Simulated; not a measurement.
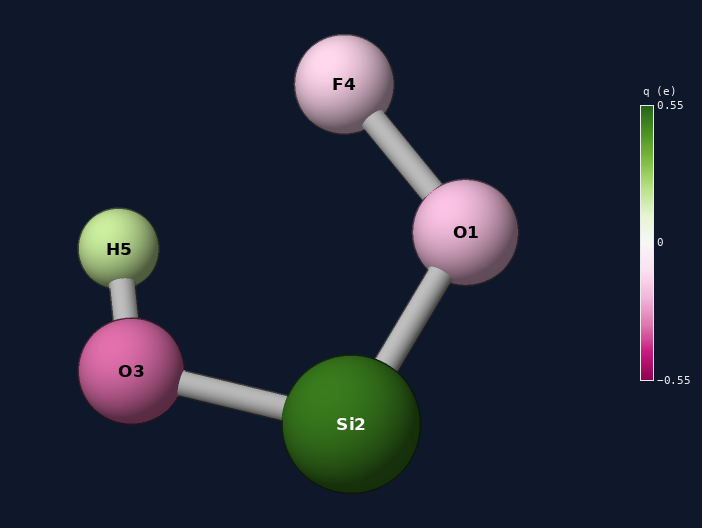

Atoms are coloured by their Mulliken charges. The computed structure is the end point of a PBE-D4/def2-SVP optimisation. No frequency run is at hand to confirm it as a minimum. Level of theory: RKS PBE-D4/def2-SVP.

Give the Mulliken charges atom by atom.

| atom | value (e) |
| --- | --- |
| O1 | −0.20 |
| Si2 | 0.50 |
| O3 | −0.34 |
| F4 | −0.15 |
| H5 | 0.19 |

Mulliken values depend strongly on the basis set and can even reverse the polarity of a bond.

The run behind this (5 atoms in its input) took 34 s of wall time on 2 threads of Intel Xeon Platinum 8259CL. The host was shared, so the time is rough. The program was a development build.
